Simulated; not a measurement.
**Single-point calculation, with input and output: SnC3**

SnC3 (P-4m2, 4 atoms in the cell), computed with DFT, PBE, plane waves, PAW, no spin polarisation.

The structure was built on a prototype by a generator. Some settings of this run were made unusual or wrong on purpose. The geometry comes from this level: r2SCAN.

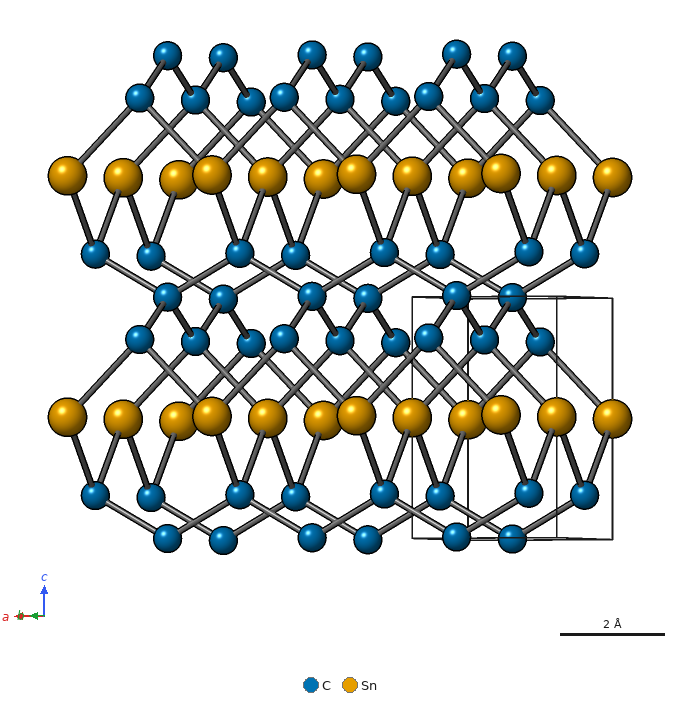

*The structure as given in the input (ball-and-stick view of the cell of the calculation, repeated 3 × 2 × 2, seen at an oblique angle). An atom can appear more than once, as a periodic image.*

Near neighbours in the periodic cell (some may lie outside the picture): C has 2 C at 1.71 Å and 2 Sn at 2.11 Å; C has 4 C at 1.71 Å; Sn has 4 C at 2.11 Å.

The input:
```yaml
crystal:
  lattice:
    - [2.9788882413, 0.0, 0.0]
    - [0.0, 2.9788882413, 0.0]
    - [0.0, 0.0, 4.6435166726]
  atoms:
    - { symbol: C, position: [0.5, 0.0, 0.8203632751] }
    - { symbol: C, position: [0.5, 0.5, 0.0] }
    - { symbol: C, position: [0.0, 0.5, 0.1796367249] }
    - { symbol: Sn, position: [0.0, 0.0, 0.5] }
kpoints:
  mp_grid: { grid: [1, 1, 1] }
hamiltonian:
  xc: pbe
scf:
  occupations: { method: fixed }
output:
  optics:
    e_range: [0.5, 20]
    de: 0.05
    sigma: 0.15
    scissors: 1.5
    scheme: gaussian
    bands: { spectra_wanted_up_to: 20 }
```

Run on 4 threads of AMD EPYC (Zen 5), 32 GiB of memory available, shared host.

Launched with:
```bash
dft run input.yaml --threads 4 --pin off --max-ram 3686MiB --backend cpu --events-out ev --progress --plain --runs-dir out
```

The program's output:
```
Engine: dft, x86_64-unknown-linux-gnu
Pseudopotentials: kind: paw
Pseudopotential: C, paw, valence charge 4, recommended cutoff 420 eV (normal), C.paw
Pseudopotential: Sn, paw, valence charge 14, recommended cutoff 420 eV (normal), Sn.paw
Functional definition: PBE
  parameter kappa = 0.804
  parameter beta = 0.06672455060314922
  exchange = pbe_x(kappa = kappa, mu = beta*pi^2/3)
  correlation = pbe_c(beta = beta)
Crystal: 4 atoms, lattice volume = 41.206 Å³
Basis set: ecut = 420 eV, 779 PW (Γ)
Bands: 17, of which v1, the nominal top of the filled ones, is band 13 counted from 1 (12 counted from 0)
Symmetry: 8 space group operations
Space group: P-4m2 (ITA 115), of the structure as read, at distance tolerance 3.5e-5 Å
k-points: 1
Non-local potential: C, projectors of the file, l = 0: 2, l = 1: 2, l = 2: 1
Non-local potential: Sn, projectors of the file, l = 0: 2, l = 1: 2, l = 2: 2, l = 3: 2
PAW form: soft (Blöchl's): semilocal exchange-correlation on the pseudo side does not see the compensation charge
PAW one-centre angular grid: C, 110 points (default); XC on 64 Gauss nodes
PAW one-centre angular grid: Sn, 590 points (default); XC on 64 Gauss nodes
Initial density: superposition of atomic densities (neutral atoms: chi_scale 0, normalization atom), corrected by the library's trained network
Initial wavefunctions: pseudopotential atomic-orbital guess
Functional: x = pbe(κ = 0.804, μ = 0.2195149727645171), c = pbe(β = 0.06672455060314922)
SCF iter   1: F=—  HF=-6755.207310 eV  |F-HF|=—  |Δ(HF+E_count)|=         —  Δρ=1.23e-1  dr2=7.25e0  ethr=1.77e-3  ⟨swp⟩=5.0  Hψ=79  notcnv=0  defer=2
preconditioner: auto → none  [insulator: Δε(μ)=0.764 eV  Ē_g=15.300 eV  n_scr=14 (ndim 8)  ℏωp=29.5 eV  f_vac=0.000  ε∞_Penn≈4.7]
SCF iter   2: F=—  HF=-6754.444961 eV  |F-HF|=—  |Δ(HF+E_count)|=   7.62e-1  Δρ=1.08e-1  dr2=6.12e0  ethr=1.77e-3  ⟨swp⟩=3.0  Hψ=45  notcnv=0  defer=2
SCF iter   3: F=—  HF=-6753.428561 eV  |F-HF|=—  |Δ(HF+E_count)|=    1.02e0  Δρ=3.60e-2  dr2=3.71e-1  ethr=1.77e-3  ⟨swp⟩=3.0  Hψ=34  notcnv=0  defer=2
SCF iter   4: F=—  HF=-6753.394390 eV  |F-HF|=—  |Δ(HF+E_count)|=   3.42e-2  Δρ=1.30e-2  dr2=4.97e-2  ethr=1.43e-3  ⟨swp⟩=2.0  Hψ=24  notcnv=0  defer=2
SCF iter   5: F=—  HF=-6753.394163 eV  |F-HF|=—  |Δ(HF+E_count)|=   2.27e-4  Δρ=4.33e-3  dr2=8.19e-3  ethr=1.91e-4  ⟨swp⟩=2.0  Hψ=30  notcnv=0  defer=2
SCF iter   6: F=—  HF=-6753.393269 eV  |F-HF|=—  |Δ(HF+E_count)|=   8.93e-4  Δρ=1.49e-3  dr2=1.02e-3  ethr=3.15e-5  ⟨swp⟩=2.0  Hψ=24  notcnv=0  defer=2
SCF iter   7: F=—  HF=-6753.393210 eV  |F-HF|=—  |Δ(HF+E_count)|=   5.92e-5  Δρ=4.07e-4  dr2=7.42e-5  ethr=3.93e-6  ⟨swp⟩=3.0  Hψ=26  notcnv=0  defer=1
SCF iter   8: F=—  HF=-6753.393209 eV  |F-HF|=—  |Δ(HF+E_count)|=   8.14e-7  Δρ=9.67e-5  dr2=3.39e-6  ethr=2.85e-7  ⟨swp⟩=2.0  Hψ=24  notcnv=0
SCF iter   9: F=—  HF=-6753.393210 eV  |F-HF|=—  |Δ(HF+E_count)|=   6.61e-7  Δρ=2.96e-5  dr2=3.20e-7  ethr=1.30e-8  ⟨swp⟩=3.0  Hψ=30  notcnv=0
SCF iter  10: F=—  HF=-6753.393211 eV  |F-HF|=—  |Δ(HF+E_count)|=   1.23e-6  Δρ=6.73e-6  dr2=1.91e-8  ethr=1.23e-9  ⟨swp⟩=2.0  Hψ=30  notcnv=0
SCF iter  11: F=—  HF=-6753.393211 eV  |F-HF|=—  |Δ(HF+E_count)|=   6.61e-9  Δρ=1.56e-6  dr2=8.77e-10  ethr=7.34e-11  ⟨swp⟩=2.0  Hψ=24  notcnv=0
SCF iter  12: F=—  HF=-6753.393211 eV  |F-HF|=—  |Δ(HF+E_count)|=  2.73e-10  Δρ=1.71e-7  dr2=1.91e-11  ethr=3.37e-12  ⟨swp⟩=2.0  Hψ=28  notcnv=0
SCF iter  13: F=-6753.393211 eV  HF=-6753.393211 eV  |F-HF|=2.73e-12  |Δ(HF+E_count)|=  8.19e-12  Δρ=4.79e-8  dr2=1.54e-12  ethr=1.00e-12  ⟨swp⟩=3.0  Hψ=38  notcnv=0
SCF 1 converged in 13 iterations: F = -6753.393211 eV  dr2 = 1.54e-12
  greatest PAW one-centre occupation: 0.997 electrons in one spin orbital (limit 2), on the Sn atom at site 3 (counted from 0), in its partial waves of l = 2
```

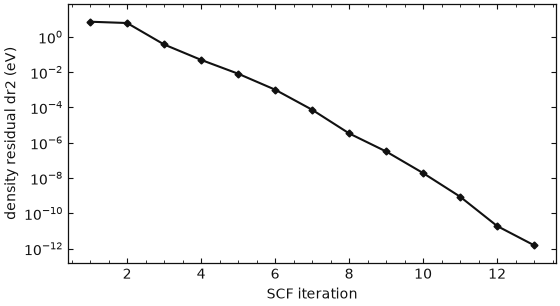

*Convergence of the self-consistent field: density residual dr2 against the SCF iteration.*

The residual falls at every step.

```
NSCF: frozen V_eff on 1 k-points
Optics k sum: 0 of 1 k-points
Optics k sum: 1 of 1 k-points
Optics k sum: 0 of 1 k-points
Optics k sum: 1 of 1 k-points
Optics k sum: 0 of 1 k-points
Optics k sum: 1 of 1 k-points
WARN: output.optics: on 231 of the rows wanted, those up to 20.000 eV, the energy-loss function is not bounded in the bands left out, and is left empty along some axis. In full: what the bands over the 37 summed would add to eps1, eps2 and the energy-loss function is held between a lower and an upper bound (9 Lanczos steps). eps1, eps2 and their loss function (loss_summed_bands) are given on every row as the summed bands alone make them. Along an axis, on a row where the two bounds hold the loss function to about 1 % of the greater of itself and 0.5 % of |1/eps|, its cell (loss_completed) is given, with the completed eps1 and eps2 that it is formed of (a cell that is left empty reads nan in the table and null in the record). The two bounds hold it so along every axis on 160 of the 391 rows up to 20.000 eV; on the other 231, the lowest at 8.500 eV, those cells are left empty along some axis; the steps ended with no row wanted left that a further step could bound, as where the summed bands' own error is too great, or, of a sum inside the cells of its k-points, where these part, or are assumed to part, too far in what the bands left out add (a denser output.optics.nscf_kmesh narrows that). The run works to bound the rows up to 20.000 eV and no higher ones: a peak of the loss function over that energy may be left empty with no warning. To have the run work for it, set output.optics.bands.spectra_wanted_up_to to a higher energy. perfect_screening_sum, loss_f_sum_n_eff and, beside carriers, perfect_screening_limit are those of loss_summed_bands: over the bounded function the two sums would run over rows that are not all bounded, and lack what the bands left out lay past the top of the energy grid. Bounded is said of the bands left out alone, which are those that the basis at basis.ecutwfc holds: it says nothing of that cutoff, of the k-point mesh, of what the sum inside its cells errs by (eps2_relative_error), of the factors of all_electron_strengths, nor of how far the SCF is converged. The bands left out are taken at the k-points, and what their mean over the points' cells stands off that by is in neither bound: what is assumed of it, which the test of a row counts in, is 0.50 % of |eps| at the most among the values given; a lone k-point or star has no spread of its own, and two or three are taken to part by no less than one; an output.optics.nscf_kmesh whose points fall into four stars or more gives its own (unshifted, two points a side of a simple cubic cell, which gave two of 64 atoms their empty rows back, and three of a face- or body-centred one)
SCF converged after 13 iterations
Free energy (F): -6753.393211 eV
Harris-Foulkes:  -6753.393211 eV  (|F-HF|=2.73e-12)
Internal energy: -6753.393211 eV  (E = F + TS)
E sigma→0 (E₀):  -6753.393211 eV
Fermi energy:    14.999056 eV
--- Per-component energies (eV) ---
  E_band       = 26.376821
  E_kinetic    = 487.231012
  E_local      = -964.576762  (includes V_loc(G=0)·N_el)
  E_nonlocal   = 44.580481
  E_hartree    = 558.247967
  E_xc         = -524.148583
  E_vxc        = -272.062962  (∫ρ·V_xc dr)
  E_paw        = -4440.933203  (= ΣΔE_a)
  E_vpaw       = -385.290885  (= ΣTr[D̂ρ^β])
  E_aug_tail   = 0.000035  (compensation charges beyond the density's cutoff)
  E_ewald      = -1913.794159
  E_smearing   = -0.000000  (= −TS)
  E_closure    = 0.000000  (closes the sum)
  Σ components = -6753.393211   (vs F -6753.393211, Δ=0.00e0)
--- Band table (eV) ---
  k-point 0: bands = ["-10.5223", "-9.8357", "-9.7791", "-9.6462", "-9.6462", "-3.6581", "2.2569", "2.4642", "8.9880", "8.9880", "13.5806", "14.9991", "14.9991", "15.3505", "15.5397", "17.3311", "18.5926"]
```

Outcome:

- outcome: converged
- space group (tolerance 0.01 Å): P-4m2 (115)
- electrons treated: 26
- free energy: −6753.3932 eV
- Fermi energy: 14.999 eV
- gap on the k-point mesh: 0.35 eV
- wall time: 1.2 s (CPU time 3.5 s)
- peak memory: 0.53 GiB

What went wrong:

Some settings of this run were drawn to be unusual or wrong. It converged; results that depend on the unusual settings are not reference values. So coarse a mesh can miss the band edges, so the true gap of this method can be much smaller, or zero.
